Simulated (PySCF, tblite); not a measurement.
**C₁₀H₁₁Cl₃N₂OTi, an adsorbate on a surface model (graphene edge): infrared bands, NMR shifts, interaction energy, core binding energies and electronic excitations**

Aim: the infrared bands, NMR shifts, interaction energy, core binding energies and electronic excitations of `[Cl][Ti]([Cl])([Cl])[O]c1cccc2ccccc12` with `NN`.

Computed with tblite 0.8.0 and PySCF 2.14.0; each step states its level. No surroundings beyond the atoms listed, unless a continuum is named. Atoms count from 0, parts from 1.

## Step 1: The system as given

28 atoms, charge 0, multiplicity 1; geometry: rigid parts in contact. Parts: 1 = atoms 0–21, `[Cl][Ti]([Cl])([Cl])[O]c1cccc2ccccc12`, charge 0; 2 = atoms 22–27, `NN`, charge 0.

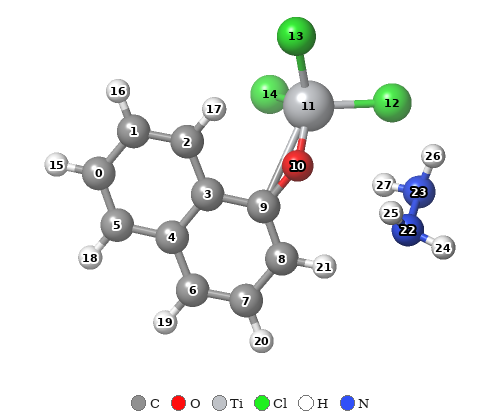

The starting geometry (carbon grey, oxygen red, titanium light grey, chlorine green, hydrogen white, nitrogen blue), atoms numbered.

## Step 2: Bringing the parts together with GFN2-xTB

What the job is given:

```
{"job": {"kind": "dock", "xc": "GFN2-xTB", "basis": "xTB"}, "charge": 0, "multiplicity": 1, "parts": [{"atoms": "0-21", "charge": 0, "multiplicity": 1}, {"atoms": "22-27", "charge": 0, "multiplicity": 1}]}
C      2.284175     0.670321    -1.638829
C      1.053108     1.318950    -1.824302
C     -0.056540     0.903328    -1.138754
C      0.028836    -0.176721    -0.232684
C      1.264823    -0.854304    -0.063795
C      2.385069    -0.395794    -0.789306
C      1.338499    -1.951745     0.821443
C      0.234607    -2.364845     1.515435
C     -0.990037    -1.699268     1.374626
C     -1.099108    -0.617417     0.528391
O     -2.248777     0.063249     0.426580
Ti    -2.629462     1.697040     0.536556
Cl    -4.122894     1.905079     2.052592
Cl    -3.518666     2.566300    -1.206265
Cl    -1.078502     2.972407     1.245989
H      3.149794     1.014856    -2.184103
H      0.984910     2.144098    -2.516883
H     -1.026635     1.384755    -1.314263
H      3.328130    -0.905409    -0.657976
H      2.284522    -2.458074     0.941133
H      0.295490    -3.206113     2.189043
H     -1.861344    -2.010692     1.935373
N     -4.726179    -2.331386     1.382606
N     -4.804071    -1.011472     1.914913
H     -5.427846    -2.896441     1.851947
H     -4.906341    -2.368418     0.377510
H     -5.554727    -0.456738     1.499269
H     -3.921091    -0.547551     1.722387
```

Method: GFN2-xTB search for minima from random contacts, gas phase.

Run with:

```sh
$ OMP_NUM_THREADS=1 python cluster_run.py task.json out
```

One launch serves the whole session: the jobs run in the order shown.

The program printed:

```text
step      E/eV     max force
  0   -1425.93600    0.455
  1   -1425.94079    0.438
  2   -1425.95256    0.372
  3   -1425.96578    0.403
  4   -1425.97813    0.311
  5   -1425.98693    0.197
  6   -1425.99185    0.218
  7   -1425.99495    0.189
  8   -1425.99690    0.121
  9   -1425.99825    0.096
 10   -1425.99952    0.097
 11   -1426.00076    0.107
 12   -1426.00180    0.074
 13   -1426.00263    0.064
 14   -1426.00339    0.070
 15   -1426.00418    0.090
 16   -1426.00487    0.067
 17   -1426.00530    0.040
 18   -1426.00557    0.032
 19   -1426.00581    0.045
 20   -1426.00606    0.040
 21   -1426.00632    0.042
 22   -1426.00662    0.045
 23   -1426.00706    0.060
 24   -1426.00773    0.085
 25   -1426.00862    0.080
 26   -1426.00957    0.068
 27   -1426.01044    0.077
 28   -1426.01131    0.074
 29   -1426.01225    0.080
 30   -1426.01333    0.083
 31   -1426.01467    0.100
 32   -1426.01645    0.103
 33   -1426.01891    0.108
 34   -1426.02205    0.101
 35   -1426.02562    0.133
 36   -1426.02982    0.190
 37   -1426.03606    0.228
 38   -1426.03868    0.322
 39   -1426.04433    0.234
 40   -1426.05176    0.156
 41   -1426.05748    0.131
 42   -1426.06873    0.197
 43   -1426.07336    0.210
 44   -1426.08030    0.163
 45   -1426.08610    0.157
 46   -1426.09317    0.209
 47   -1426.10000    0.253
 48   -1426.10789    0.292
 49   -1426.11852    0.369
 50   -1426.13229    0.324
 51   -1426.14728    0.206
 52   -1426.15761    0.221
 53   -1426.16964    0.271
 54   -1426.17312    0.296
 55   -1426.18268    0.163
 56   -1426.18747    0.152
 57   -1426.19443    0.136
 58   -1426.19985    0.146
 59   -1426.20785    0.165
 60   -1426.21508    0.165
 61   -1426.22074    0.172
 62   -1426.22419    0.163
 63   -1426.22787    0.183
 64   -1426.23228    0.183
 65   -1426.23692    0.177
 66   -1426.24090    0.143
 67   -1426.24425    0.155
 68   -1426.24728    0.118
 69   -1426.25028    0.100
 70   -1426.25384    0.152
 71   -1426.25874    0.171
 72   -1426.26596    0.235
 73   -1426.27462    0.221
 74   -1426.28164    0.126
 75   -1426.28590    0.121
 76   -1426.28911    0.108
 77   -1426.29201    0.130
 78   -1426.29506    0.104
 79   -1426.29785    0.119
 80   -1426.30043    0.108
 81   -1426.30315    0.114
 82   -1426.30614    0.116
 83   -1426.30914    0.100
 84   -1426.31180    0.084
 85   -1426.31401    0.111
 86   -1426.31603    0.101
 87   -1426.31812    0.110
 88   -1426.32034    0.103
 89   -1426.32265    0.098
 90   -1426.32499    0.103
 91   -1426.32729    0.092
 92   -1426.32952    0.087
 93   -1426.33176    0.101
 94   -1426.33429    0.113
 95   -1426.33709    0.123
 96   -1426.33991    0.101
 97   -1426.34244    0.105
 98   -1426.34466    0.136
 99   -1426.34670    0.107
100   -1426.34868    0.088
101   -1426.35022    0.059
102   -1426.35121    0.071
103   -1426.35217    0.071
104   -1426.35339    0.084
105   -1426.35493    0.084
106   -1426.35681    0.090
107   -1426.35916    0.104
108   -1426.36234    0.129
109   -1426.36669    0.128
110   -1426.37204    0.134
111   -1426.37734    0.146
112   -1426.38218    0.144
113   -1426.38626    0.190
114   -1426.39042    0.108
115   -1426.39402    0.113
116   -1426.39701    0.106
117   -1426.39987    0.108
118   -1426.40421    0.125
119   -1426.40907    0.158
120   -1426.41323    0.194
121   -1426.41815    0.146
122   -1426.42241    0.135
123   -1426.42982    0.146
124   -1426.43422    0.174
125   -1426.44075    0.187
126   -1426.44577    0.193
127   -1426.45157    0.250
128   -1426.45660    0.185
129   -1426.46138    0.372
130   -1426.46820    0.188
131   -1426.48005    0.238
132   -1426.49292    0.289
133   -1426.51206    0.308
134   -1426.53254    0.404
135   -1426.56465    0.369
136   -1426.56832    0.885
137   -1426.60362    0.670
138   -1426.63128    0.532
139   -1426.65818    0.350
140   -1426.67428    0.457
141   -1426.68602    0.317
142   -1426.69796    0.242
143   -1426.71160    0.202
144   -1426.71773    0.159
145   -1426.72604    0.199
146   -1426.73429    0.184
147   -1426.74042    0.199
148   -1426.74645    0.156
149   -1426.75128    0.117
150   -1426.75564    0.123
151   -1426.75875    0.115
152   -1426.76239    0.118
153   -1426.76583    0.117
154   -1426.77025    0.124
155   -1426.77502    0.146
156   -1426.77965    0.155
157   -1426.78387    0.163
158   -1426.78850    0.130
159   -1426.79357    0.150
160   -1426.79788    0.101
161   -1426.80019    0.088
162   -1426.80165    0.093
163   -1426.80283    0.090
164   -1426.80447    0.082
165   -1426.80566    0.071
166   -1426.80720    0.083
167   -1426.80885    0.073
168   -1426.81092    0.079
169   -1426.81337    0.105
170   -1426.81634    0.120
171   -1426.81970    0.125
172   -1426.82313    0.118
173   -1426.82644    0.112
174   -1426.82911    0.119
175   -1426.83101    0.087
176   -1426.83220    0.073
177   -1426.83306    0.073
178   -1426.83382    0.070
179   -1426.83464    0.053
180   -1426.83543    0.053
181   -1426.83636    0.057
182   -1426.83739    0.070
183   -1426.83841    0.068
184   -1426.83925    0.058
185   -1426.83991    0.056
186   -1426.84046    0.064
187   -1426.84094    0.059
188   -1426.84130    0.041
189   -1426.84154    0.030
190   -1426.84171    0.024
191   -1426.84189    0.027
192   -1426.84209    0.033
193   -1426.84229    0.039
194   -1426.84247    0.031
195   -1426.84263    0.024
196   -1426.84277    0.023
197   -1426.84292    0.025
198   -1426.84305    0.028
199   -1426.84317    0.024
200   -1426.84326    0.017
201   -1426.84326    0.017
202   -1426.84600    0.054
203   -1426.84606    0.223
204   -1426.84820    0.038
205   -1426.85017    0.043
206   -1426.85359    0.201
207   -1426.85582    0.287
208   -1426.86194    0.122
209   -1426.86940    0.115
210   -1426.87445    0.195
211   -1426.88110    0.160
212   -1426.88504    0.206
213   -1426.88771    0.175
214   -1426.88003    0.444
215   -1426.88851    0.475
216   -1426.84919    1.209
217   -1426.88154    0.690
218   -1426.89553    0.118
219   -1426.89422    0.376
220   -1426.89760    0.152
221   -1426.89791    0.182
222   -1426.89995    0.122
223   -1426.90039    0.141
224   -1426.90145    0.064
225   -1426.90240    0.071
226   -1426.90404    0.072
227   -1426.90550    0.116
228   -1426.90705    0.124
229   -1426.90853    0.132
230   -1426.91117    0.162
231   -1426.91463    0.182
232   -1426.91863    0.181
233   -1426.91586    0.537
234   -1426.91807    0.516
235   -1426.88235    1.015
236   -1426.91657    0.566
237   -1426.91323    0.622
238   -1426.92412    0.341
239   -1426.91839    0.494
240   -1426.92464    0.328
241   -1426.92137    0.460
242   -1426.93012    0.181
243   -1426.92377    0.363
244   -1426.93252    0.114
245   -1426.92566    0.292
246   -1426.93362    0.051
247   -1426.93019    0.262
248   -1426.93444    0.076
249   -1426.93322    0.158
250   -1426.93512    0.052
251   -1426.93493    0.092
252   -1426.93579    0.049
253   -1426.93578    0.078
254   -1426.93650    0.046
255   -1426.93651    0.078
256   -1426.93690    0.027
257   -1426.93694    0.040
258   -1426.93705    0.016
259   -1426.93709    0.022
260   -1426.93716    0.031
261   -1426.93724    0.015
262   -1426.93731    0.020
263   -1426.93734    0.017
264   -1426.93735    0.015
265   -1426.93736    0.008

distinct minima (kcal/mol above the one taken): 0.00 1.33
binding energy -30.379 kcal/mol
```

It took 42 s on 1 thread of Arm Neoverse V2, shared host.

Relaxation path:

```
step  energy from step 0 (eV)  largest force (eV/Å)
   0                   0.0000                0.4545
  11                  -0.0648                0.1067
  22                  -0.0706                0.0448
  33                  -0.0829                0.1079
  44                  -0.1443                0.1629
  55                  -0.2467                0.1629
  66                  -0.3049                0.1433
  77                  -0.3560                0.1299
  88                  -0.3843                0.1030
  99                  -0.4107                0.1071
 110                  -0.4360                0.1341
 121                  -0.4822                0.1453
 132                  -0.5569                0.2886
 143                  -0.7756                0.2013
 154                  -0.8343                0.1238
 165                  -0.8697                0.0708
 176                  -0.8962                0.0733
 187                  -0.9049                0.0588
 198                  -0.9071                0.0274
 209                  -0.9334                0.1150
 220                  -0.9616                0.1513
 231                  -0.9786                0.1816
 242                  -0.9941                0.1806
 253                  -0.9998                0.0776
 264                  -1.0014                0.0158
 265                  -1.0014                0.0081
```

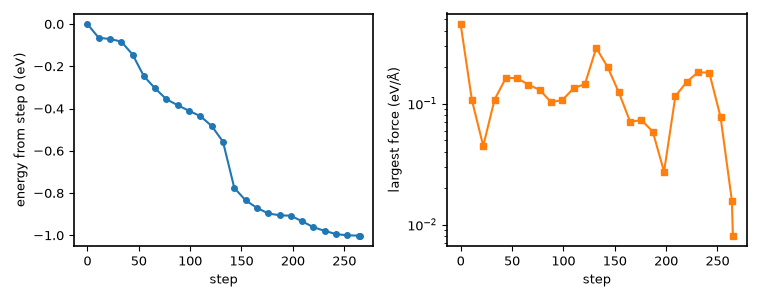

Energy and force, step by step.

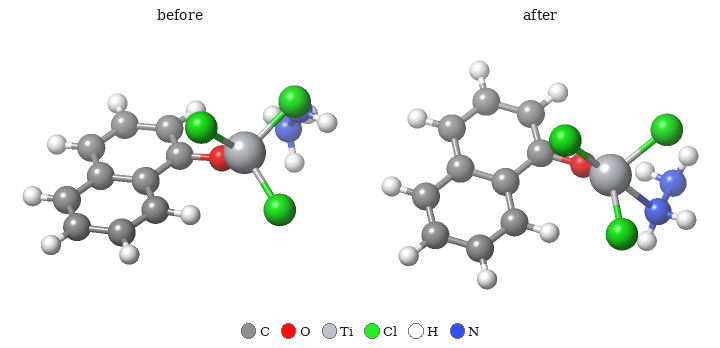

The geometry before (left) and after (right).

Close pairs (by a distance rule), those that changed most:

```
     bond  before (Å)  after (Å)  change (Å)
 Ti11–N22       4.620      2.276      -2.344
Ti11–Cl14       2.130      2.172      +0.043
Ti11–Cl13       2.141      2.182      +0.041
Ti11–Cl12       2.138      2.176      +0.038
  N22–N23       1.425      1.460      +0.035
 O10–Ti11       1.681      1.705      +0.024
  N22–H24       1.016      1.029      +0.013
  N23–H27       1.016      1.024      +0.008
```

Bonds that formed: Ti11–N22.

Contacts between the parts in the structure taken on (a selection, picked against the atoms' radii; other short pairs can be missing):

```
     atoms  distance (Å)  kind (by distance and angle)  angle (°)
Ti11···N22          2.28              bonding distance          –
H26···Cl12          2.57                 hydrogen bond        121
```

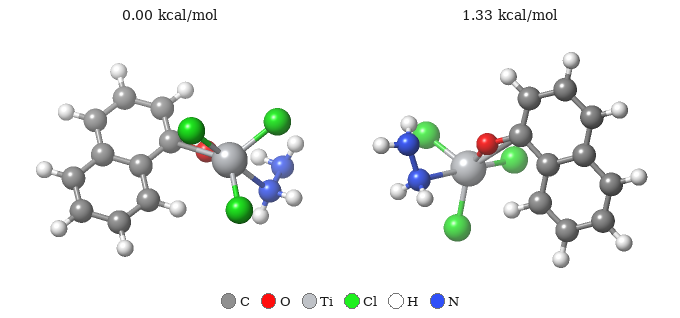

The minima found from 4 starts, with xTB energies counted from the lowest.

## Step 3: Harmonic vibrations: GFN2-xTB

What the job is given:

```
{"job": {"kind": "ir", "xc": "GFN2-xTB", "basis": "xTB"}, "charge": 0, "multiplicity": 1, "parts": [{"atoms": "0-21", "charge": 0, "multiplicity": 1}, {"atoms": "22-27", "charge": 0, "multiplicity": 1}]}
C      2.231178    -0.154691    -1.364658
C      0.963049     0.283762    -1.776866
C     -0.133469     0.052928    -0.991743
C      0.000083    -0.618957     0.241839
C      1.276936    -1.078850     0.655120
C      2.383238    -0.825456    -0.183356
C      1.403501    -1.756002     1.886835
C      0.311384    -1.961955     2.683703
C     -0.954766    -1.503940     2.298265
C     -1.119640    -0.837716     1.103052
O     -2.315981    -0.366314     0.738338
Ti    -2.843269     1.212807     0.371473
Cl    -4.446590     1.849375     1.697420
Cl    -2.946895     2.429777    -1.436558
Cl    -1.269244     2.330726     1.367258
H      3.086933     0.041160    -1.993216
H      0.857825     0.804700    -2.716678
H     -1.128984     0.377775    -1.316186
H      3.357979    -1.167783     0.132302
H      2.379919    -2.100817     2.192153
H      0.414145    -2.474139     3.628531
H     -1.814365    -1.645300     2.939994
N     -4.496724     0.056609    -0.681704
N     -5.141372    -0.912728     0.200038
H     -4.242220    -0.454695    -1.537699
H     -5.223485     0.731201    -0.952522
H     -5.512762    -0.381059     0.992456
H     -4.403399    -1.518668     0.568964
```

Method: GFN2-xTB harmonic vibrations, gas phase.

The program printed:

```text
mode    cm-1     km/mol
  1      23.9      0.61
  2      28.6      2.28
  3      40.4      0.44
  4      59.3      1.20
  5      79.9      1.35
  6      90.4      0.81
  7     120.3      2.64
  8     121.6      7.61
  9     137.0      6.07
 10     147.8      6.99
 11     160.3      7.57
 12     168.6      8.50
 13     170.0      1.91
 14     176.7     12.23
 15     234.0      0.17
 16     248.5      6.78
 17     277.9     27.38
 18     290.9      3.85
 19     321.5     15.98
 20     371.4    131.78
 21     375.8     68.07
 22     388.5      6.56
 23     403.9     32.32
 24     431.1      0.45
 25     446.1    111.38
 26     462.6      2.98
 27     505.5     17.71
 28     524.9      8.97
 29     534.8     24.20
 30     596.9      4.36
 31     616.5     74.19
 32     713.7      1.98
 33     755.9      1.50
 34     770.7     49.06
 35     773.6     14.61
 36     806.2     59.31
 37     858.2      1.90
 38     867.3     14.44
 39     873.8      1.48
 40     910.4      0.55
 41     917.1      0.20
 42     927.4      0.03
 43    1000.4     22.89
 44    1023.4    447.70
 45    1061.9     51.20
 46    1065.3     31.35
 47    1077.5     10.47
 48    1104.0      2.80
 49    1165.7      5.25
 50    1170.8      0.24
 51    1174.3     12.75
 52    1183.0      2.62
 53    1220.0      5.19
 54    1228.8      2.73
 55    1258.0    117.60
 56    1321.4      3.88
 57    1321.9      1.42
 58    1363.2     62.11
 59    1389.1      1.49
 60    1411.0      1.74
 61    1437.8     31.19
 62    1466.1     79.39
 63    1499.5      7.22
 64    1518.6      3.85
 65    1555.0     18.50
 66    1585.5      9.73
 67    1604.7      0.69
 68    2891.0     36.72
 69    3064.9     15.16
 70    3078.8      4.30
 71    3084.7      5.78
 72    3087.4     32.10
 73    3095.8     57.05
 74    3097.2     41.16
 75    3207.9     13.43
 76    3226.7     11.89
 77    3264.4     16.42
 78    3295.3      2.64
```

It took 5.8 s on 1 thread of Arm Neoverse V2, shared host; peak memory 0.19 GiB.

The strongest bands and the atoms that carry them:

```
cm⁻¹  km/mol                                   atoms
 371   131.8                    Ti11 48 %, Cl14 42 %
 446   111.4            H25 31 %, H24 27 %, N22 11 %
 616    74.2   O10 21 %, C5 15 %, C2 11 %, Ti11 11 %
1023   447.7  H25 26 %, H27 21 %, N23 21 %, H26 15 %
1258   117.6    C9 28 %, O10 16 %, C8 12 %, H20 10 %
1466    79.4  H25 36 %, H24 33 %, H26 12 %, H27 10 %
```

Strongest bands of the parts alone (cm⁻¹, km/mol): part 1: 413 (71), 423 (86), 1252 (116); part 2: 912 (105), 994 (136), 3254 (65).

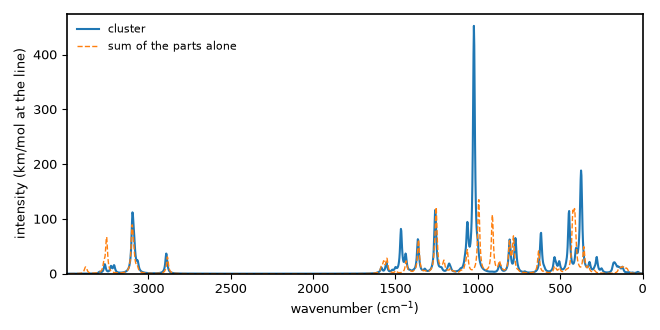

Infrared spectrum, unscaled, lines 14 cm⁻¹ wide, with the parts alone dashed.

On forming the cluster at 298.15 K and 1 atm (harmonic, kcal/mol): zero-point energy +1.04, all enthalpy terms beyond the electronic energy +0.93, −TΔS +11.74.

[end of part 1 of 4]
